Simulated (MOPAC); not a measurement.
# One shape, several levels: CH5B2ClO (SMILES BC(B)(O)Cl)

Aim: a comparison of 3 runs (MNDO, PM6, PM7) of CH5B2ClO. 

The results are computed with MOPAC 23.2.5.

4 further runs of the same task are left out: 1 that didn't finish, 3 set aside as unsound or not needed.

### Step 1. Starting point

The species is CH5B2ClO (10 atoms), meant as a singlet with charge 0. As SMILES, `BC(B)(O)Cl`. Geometry: a rough force-field guess. This is one conformer, not always the lowest.

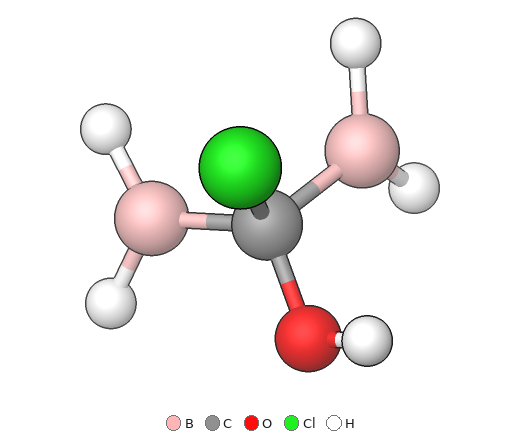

The structure, seen from a chosen angle (boron pink, carbon grey, oxygen red, chlorine green, hydrogen white).

### Step 2. Energy and gradient at MNDO (run 1)

File ch5b2clo.mop:

```
MNDO 1SCF BONDS DISP GRADIENTS AUX(PRECISION=6) THREADS=1
CH5B2ClO

B -1.250800 1 -0.525200 1 0.382500 1
C 0.209100 1 -0.341500 1 -0.100800 1
B 0.672600 1 1.153400 1 0.174600 1
O 0.365600 1 -0.611800 1 -1.475600 1
Cl 1.209400 1 -1.499600 1 0.815400 1
H -1.590300 1 -0.288900 1 1.501800 1
H -2.113800 1 -0.784100 1 -0.397000 1
H 0.409900 1 2.027400 1 -0.558800 1
H 0.914800 1 1.493700 1 1.348500 1
H 1.256600 1 -0.674500 1 -1.687600 1
```

On the command line:

```console
$ mopac ch5b2clo.mop
```

ch5b2clo.out:

```text
MOPAC v23.2.5
MNDO CALCULATION RESULTS
[...]
           Empirical Formula: C H5 O B2 Cl  =    10 atoms
      MOLECULAR POINT GROUP   :   C1
[...]
     SCF FIELD WAS ACHIEVED
[...]
                              SUM =        -33.19215 KCAL/MOL = FINAL HEAT OF FORMATION
          TOTAL ENERGY            =      -1015.40555 EV
          ELECTRONIC ENERGY       =      -2932.24618 EV
          CORE-CORE REPULSION     =       1916.84063 EV
          COSMO AREA              =        124.18 SQUARE ANGSTROMS
          COSMO VOLUME            =        115.08 CUBIC ANGSTROMS
          GRADIENT NORM           =        154.54699          =       48.87205 PER ATOM
          IONIZATION POTENTIAL    =         11.363430 EV
          HOMO LUMO ENERGIES (EV) =        -11.363 -0.889
          NO. OF FILLED LEVELS    =         14
          MOLECULAR WEIGHT        =         90.1229         POINT GROUP:  C1
[...]
                             CARTESIAN COORDINATES
   1    B       -1.250800000    -0.525200000     0.382500000
   2    C        0.209100000    -0.341500000    -0.100800000
   3    B        0.672600000     1.153400000     0.174600000
   4    O        0.365600000    -0.611800000    -1.475600000
   5   Cl        1.209400000    -1.499600000     0.815400000
   6    H       -1.590300000    -0.288900000     1.501800000
   7    H       -2.113800000    -0.784100000    -0.397000000
   8    H        0.409900000     2.027400000    -0.558800000
   9    H        0.914800000     1.493700000     1.348500000
  10    H        1.256600000    -0.674500000    -1.687600000
           Empirical Formula: C H5 O B2 Cl  =    10 atoms
[...]
              NET ATOMIC CHARGES AND DIPOLE CONTRIBUTIONS
  ATOM NO.   TYPE          CHARGE      No. of ELECS.   s-Pop       p-Pop
    1          B           0.198019        2.8020     1.24950     1.55248
    2          C           0.086340        3.9137     1.22582     2.68784
    3          B           0.165371        2.8346     1.27860     1.55603
    4          O          -0.287570        6.2876     1.81929     4.46828
    5         Cl          -0.185147        7.1851     1.98531     5.19984
    6          H          -0.034443        1.0344     1.03444
    7          H          -0.038836        1.0388     1.03884
    8          H          -0.038727        1.0387     1.03873
    9          H          -0.048606        1.0486     1.04861
   10          H           0.183599        0.8164     0.81640
 DIPOLE           X         Y         Z       TOTAL
 POINT-CHG.    -0.673     1.327    -0.100     1.492
 HYBRID         1.190    -0.294     0.012     1.226
 SUM            0.517     1.033    -0.088     1.159
[...]
 * JOB ENDED NORMALLY *
[...]
```

Wall time 0.02 s (1 thread of Arm Neoverse V1, shared host).

### Step 3. Energy and gradient at PM6 (run 2)

File calc.mop:

```
PM6 1SCF BONDS GRADIENTS DISP AUX(PRECISION=6) THREADS=1
CH5B2ClO, PM6

B     -1.250800 1    -0.525200 1     0.382500 1
C      0.209100 1    -0.341500 1    -0.100800 1
B      0.672600 1     1.153400 1     0.174600 1
O      0.365600 1    -0.611800 1    -1.475600 1
Cl     1.209400 1    -1.499600 1     0.815400 1
H     -1.590300 1    -0.288900 1     1.501800 1
H     -2.113800 1    -0.784100 1    -0.397000 1
H      0.409900 1     2.027400 1    -0.558800 1
H      0.914800 1     1.493700 1     1.348500 1
H      1.256600 1    -0.674500 1    -1.687600 1
```

On the command line:

```console
$ mopac calc.mop
```

calc.out:

```text
MOPAC v23.2.5
PM6 CALCULATION RESULTS
[...]
           Empirical Formula: C H5 O B2 Cl  =    10 atoms
      MOLECULAR POINT GROUP   :   C1
[...]
     SCF FIELD WAS ACHIEVED
[...]
                              SUM =        -14.34222 KCAL/MOL = FINAL HEAT OF FORMATION
          TOTAL ENERGY            =       -845.48441 EV
          ELECTRONIC ENERGY       =      -2687.01115 EV
          CORE-CORE REPULSION     =       1841.52674 EV
          COSMO AREA              =        124.18 SQUARE ANGSTROMS
          COSMO VOLUME            =        115.08 CUBIC ANGSTROMS
          GRADIENT NORM           =        109.85468          =       34.73910 PER ATOM
          IONIZATION POTENTIAL    =         10.231690 EV
          HOMO LUMO ENERGIES (EV) =        -10.232 -1.535
          NO. OF FILLED LEVELS    =         14
          MOLECULAR WEIGHT        =         90.1229         POINT GROUP:  C1
[...]
                             CARTESIAN COORDINATES
   1    B       -1.250800000    -0.525200000     0.382500000
   2    C        0.209100000    -0.341500000    -0.100800000
   3    B        0.672600000     1.153400000     0.174600000
   4    O        0.365600000    -0.611800000    -1.475600000
   5   Cl        1.209400000    -1.499600000     0.815400000
   6    H       -1.590300000    -0.288900000     1.501800000
   7    H       -2.113800000    -0.784100000    -0.397000000
   8    H        0.409900000     2.027400000    -0.558800000
   9    H        0.914800000     1.493700000     1.348500000
  10    H        1.256600000    -0.674500000    -1.687600000
           Empirical Formula: C H5 O B2 Cl  =    10 atoms
[...]
              NET ATOMIC CHARGES AND DIPOLE CONTRIBUTIONS
  ATOM NO.   TYPE          CHARGE      No. of ELECS.   s-Pop       p-Pop       d-Pop
    1          B           0.069015        2.9310     1.14274     1.78825
    2          C           0.106471        3.8935     1.16249     2.73104
    3          B           0.018564        2.9814     1.17249     1.80894
    4          O          -0.508136        6.5081     1.78499     4.72314
    5         Cl          -0.193459        7.1935     1.99185     5.19481     0.00680
    6          H           0.049223        0.9508     0.95078
    7          H           0.051869        0.9481     0.94813
    8          H           0.050131        0.9499     0.94987
    9          H           0.046920        0.9531     0.95308
   10          H           0.309402        0.6906     0.69060
 DIPOLE           X         Y         Z       TOTAL
 POINT-CHG.    -0.994     2.200     0.852     2.560
 HYBRID         1.229    -0.769    -0.537     1.546
 SUM            0.235     1.431     0.315     1.484
[...]
 * JOB ENDED NORMALLY *
[...]
```

Wall time 0.04 s (1 thread of Arm Neoverse V1, shared host).

### Step 4. Energy and gradient at PM7 (run 3)

File job.mop:

```
PM7 1SCF DISP GRADIENTS BONDS AUX(PRECISION=9) THREADS=1
CH5B2ClO, PM7

B -1.250800 1 -0.525200 1 0.382500 1
C 0.209100 1 -0.341500 1 -0.100800 1
B 0.672600 1 1.153400 1 0.174600 1
O 0.365600 1 -0.611800 1 -1.475600 1
Cl 1.209400 1 -1.499600 1 0.815400 1
H -1.590300 1 -0.288900 1 1.501800 1
H -2.113800 1 -0.784100 1 -0.397000 1
H 0.409900 1 2.027400 1 -0.558800 1
H 0.914800 1 1.493700 1 1.348500 1
H 1.256600 1 -0.674500 1 -1.687600 1
```

On the command line:

```console
$ mopac job.mop
```

job.out:

```text
MOPAC v23.2.5
PM7 CALCULATION RESULTS
[...]
           Empirical Formula: C H5 O B2 Cl  =    10 atoms
      MOLECULAR POINT GROUP   :   C1
[...]
     SCF FIELD WAS ACHIEVED
[...]
                              SUM =        -24.41797 KCAL/MOL = FINAL HEAT OF FORMATION
          TOTAL ENERGY            =       -864.24434 EV
          ELECTRONIC ENERGY       =      -2688.77887 EV
          CORE-CORE REPULSION     =       1824.53454 EV
          COSMO AREA              =        124.18 SQUARE ANGSTROMS
          COSMO VOLUME            =        115.08 CUBIC ANGSTROMS
          GRADIENT NORM           =        101.70654          =       32.16243 PER ATOM
          IONIZATION POTENTIAL    =         10.272152 EV
          HOMO LUMO ENERGIES (EV) =        -10.272 -1.516
          NO. OF FILLED LEVELS    =         14
          MOLECULAR WEIGHT        =         90.1229         POINT GROUP:  C1
[...]
                             CARTESIAN COORDINATES
   1    B       -1.250800000    -0.525200000     0.382500000
   2    C        0.209100000    -0.341500000    -0.100800000
   3    B        0.672600000     1.153400000     0.174600000
   4    O        0.365600000    -0.611800000    -1.475600000
   5   Cl        1.209400000    -1.499600000     0.815400000
   6    H       -1.590300000    -0.288900000     1.501800000
   7    H       -2.113800000    -0.784100000    -0.397000000
   8    H        0.409900000     2.027400000    -0.558800000
   9    H        0.914800000     1.493700000     1.348500000
  10    H        1.256600000    -0.674500000    -1.687600000
           Empirical Formula: C H5 O B2 Cl  =    10 atoms
[...]
              NET ATOMIC CHARGES AND DIPOLE CONTRIBUTIONS
  ATOM NO.   TYPE          CHARGE      No. of ELECS.   s-Pop       p-Pop       d-Pop
    1          B           0.068535        2.9315     0.78641     2.14505
    2          C           0.042955        3.9570     1.16056     2.79649
    3          B           0.049483        2.9505     0.78981     2.16071
    4          O          -0.514097        6.5141     1.82632     4.68777
    5         Cl          -0.197641        7.1976     1.98545     5.20535     0.00684
    6          H           0.051475        0.9485     0.94853
    7          H           0.071038        0.9290     0.92896
    8          H           0.049878        0.9501     0.95012
    9          H           0.063816        0.9362     0.93618
   10          H           0.314557        0.6854     0.68544
 DIPOLE           X         Y         Z       TOTAL
 POINT-CHG.    -1.097     2.551     0.982     2.945
 HYBRID         1.144    -0.717    -0.763     1.551
 SUM            0.047     1.833     0.219     1.847
[...]
 * JOB ENDED NORMALLY *
[...]
```

It took 0.04 s on 1 thread of Arm Neoverse V1, shared host.

### Step 5. Overview of the runs

```
run  level  heat of formation (kcal/mol)  dipole moment (D)  HOMO energy (eV)  LUMO energy (eV)  wall time
  1   MNDO                        -33.19               1.16            -11.36             -0.89     0.02 s
  2    PM6                        -14.34               1.48            -10.23             -1.53     0.04 s
  3    PM7                        -24.42               1.85            -10.27             -1.52     0.04 s
```

### Step 6. Results

```
                                        quantity           value
                             run 3: total energy    -31.76039 Eh
                            run 3: dipole moment          1.85 D
                              run 3: HOMO energy       -10.27 eV
                              run 3: LUMO energy        -1.52 eV
                            run 3: HOMO–LUMO gap         8.76 eV
                        run 3: dispersion energy    -1.99 kJ/mol
run 3: heat of formation at this unrelaxed shape  -24.4 kcal/mol
                 run 3: largest force on an atom      2.367 eV/Å
```

The dipole moment (its size) runs from 1.16 D (MNDO) to 1.85 D (PM7). The HOMO–LUMO gap runs from 8.70 eV (PM6) to 10.47 eV (MNDO). Force-field and semi-empirical energies have zeros of their own, so their totals don't compare. All runs together took 0.1 s, the longest 0.04 s.
